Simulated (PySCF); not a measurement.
**C$_{4}$H$_{7}$F$_{3}$O$_{2}$: excited-state calculation**

C$_{4}$H$_{7}$F$_{3}$O$_{2}$, computed with TDDFT CAM-B3LYP/def2-SVPD, vertical, IEF-PCM water (non-equilibrium linear response), core orbitals frozen in the response (PySCF 2.14.0).

The geometry comes from this level: PBE0-D3(BJ)/def2-SVP. It belongs to a series of runs on one base structure; here: solvent water.

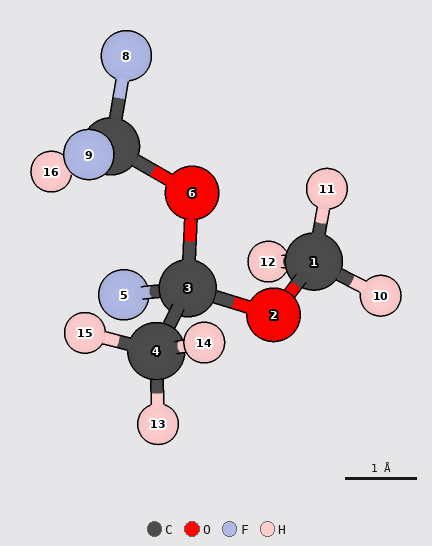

**Figure 1.** The input geometry (ball-and-stick view, seen at a tilt; atoms are numbered from 1 in the order of the input). Bond lengths as drawn: C–C 1.51 Å, C–F 1.33 to 1.38 Å, C–H 1.10 Å and C–O 1.35 to 1.42 Å.

### Input file
```
{"job": {"kind": "uv", "xc": "CAM-B3LYP", "basis": "def2-SVPD", "solvent": "water", "nstates": 6, "ntriplets": 0}, "charge": 0, "multiplicity": 1}
C      1.804695     1.209409    -0.791136
O      1.480947     0.290220     0.236039
C      0.300127    -0.350222     0.126681
C      0.108139    -1.266543     1.305086
F      0.273271    -1.102159    -1.035466
O     -0.710748     0.616984    -0.003729
C     -1.968168     0.217002    -0.329001
F     -2.569371     1.245481    -0.925899
F     -2.671580    -0.073992     0.785561
H      2.811538     1.579426    -0.563970
H      1.096875     2.051054    -0.808503
H      1.810707     0.715294    -1.774720
H      0.959265    -1.956391     1.360254
H      0.061901    -0.666982     2.222411
H     -0.822623    -1.837262     1.201223
H     -1.979001    -0.663411    -0.992166
```

The first line tells a small driver script what to run in PySCF; the rest is the geometry in Å.

Machine: 1 CPU thread, shared host.

Launched with:
```bash
OMP_NUM_THREADS=1 python <driver script> task.json out
```

### The program's output
```
coarse grid: 14120 points
cycle   1  E = -605.6834421251  dE =  1.541e+00  |g| = 1.138e+00  |ddm| = 5.832e+00
cycle   2  E = -605.6265533525  dE =  5.689e-02  |g| = 1.344e+00  |ddm| = 3.843e+00
cycle   3  E = -605.9181767826  dE = -2.916e-01  |g| = 6.947e-02  |ddm| = 2.074e+00
cycle   4  E = -605.9189131722  dE = -7.364e-04  |g| = 3.304e-02  |ddm| = 1.433e-01
cycle   5  E = -605.9191053916  dE = -1.922e-04  |g| = 1.038e-02  |ddm| = 4.764e-02
cycle   6  E = -605.9191233612  dE = -1.797e-05  |g| = 2.823e-03  |ddm| = 1.565e-02
cycle   7  E = -605.9191250473  dE = -1.686e-06  |g| = 4.357e-04  |ddm| = 5.013e-03
final grid: 139664 points
cycle   8  E = -606.0226205357  dE = -4.980e-05  |g| = 5.343e-03  |ddm| = 9.774e-02
cycle   9  E = -606.0226201009  dE =  4.348e-07  |g| = 5.893e-03  |ddm| = 1.485e-02
cycle  10  E = -606.0226257204  dE = -5.620e-06  |g| = 4.241e-04  |ddm| = 6.790e-03
cycle  11  E = -606.0226257487  dE = -2.827e-08  |g| = 2.193e-04  |ddm| = 9.020e-04
cycle  12  E = -606.0226257584  dE = -9.714e-09  |g| = 5.416e-05  |ddm| = 3.458e-04
cycle  13  E = -606.0226257589  dE = -5.139e-10  |g| = 1.415e-05  |ddm| = 7.930e-05
```

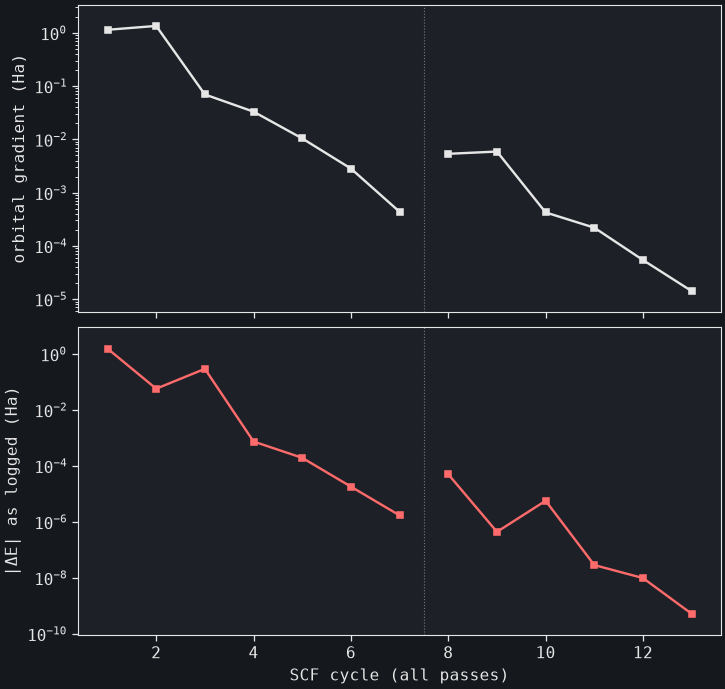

**Figure 2.** Convergence of the self-consistent field: orbital gradient and size of the energy change against the SCF cycle. The dotted line marks the change from a coarse to the final integration grid. The first 7 cycles use a coarse grid, the final grid takes over at cycle 8, and the field converges after 13 cycles in all.

```
converged SCF energy = -606.0226257589

Static polarisability (au): isotropic 77.608, principal 72.264 78.075 82.485

Singlet excitations
state   eV       nm        f      main configurations
  1   8.6657    143.1   0.00673   H->L 0.74, H->L+1 0.18
  2   9.3849    132.1   0.02669   H->L+2 0.55, H->L+4 0.24, H->L+1 0.11
  3   9.6585    128.4   0.01111   H-1->L 0.76
  4   9.8021    126.5   0.01284   H-2->L 0.29, H->L+1 0.22, H->L+3 0.17
  5   9.9323    124.8   0.01588   H-2->L 0.34, H->L+3 0.32
  6  10.0210    123.7   0.02692   H->L+3 0.27, H->L+1 0.24, H->L+6 0.08
```

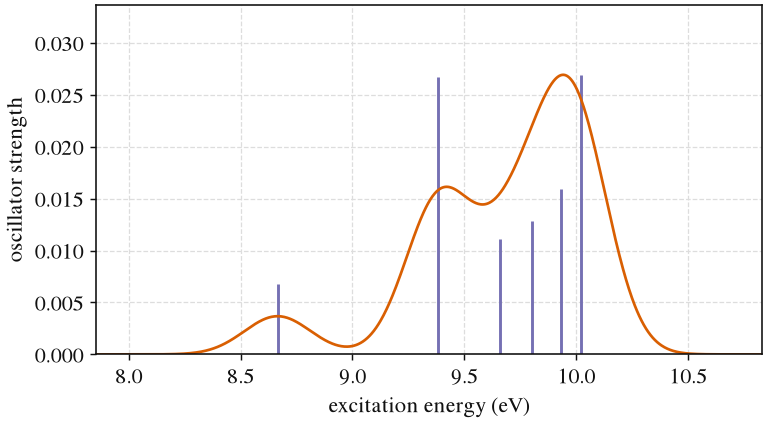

**Figure 3.** Computed excitations as sticks (degenerate states added up, dark ones marked on the axis), with a Gaussian envelope of 0.35 eV full width at half maximum, scaled to the tallest. Of the 6 states the lowest lies at 8.67 eV (f = 0.007); the strongest line is at 10.02 eV, or 124 nm (f = 0.027).

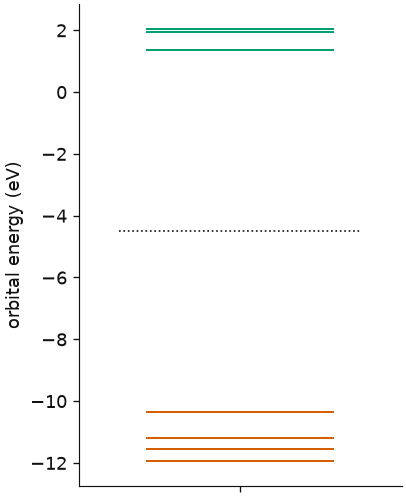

**Figure 4.** Orbital energies near the frontier; the dotted line parts filled from empty levels, and levels within 0.02 eV of each other stand side by side. Highest filled −10.35 eV, lowest empty 1.37 eV, 11.72 eV apart.

### Key numbers

| quantity | value |
| --- | --- |
| outcome | converged |
| total energy | −606.022626 hartree |
| HOMO | −10.35 eV |
| LUMO | 1.37 eV |
| dipole moment | 1.92 D |
| mean polarisability | 77.61 a.u. |
| lowest excitation | 8.67 eV |
| wall time | 72 s |
| peak memory | 1.2 GiB |

Hardware: one thread of Intel Xeon Platinum 8488C. The machine was shared with other jobs.
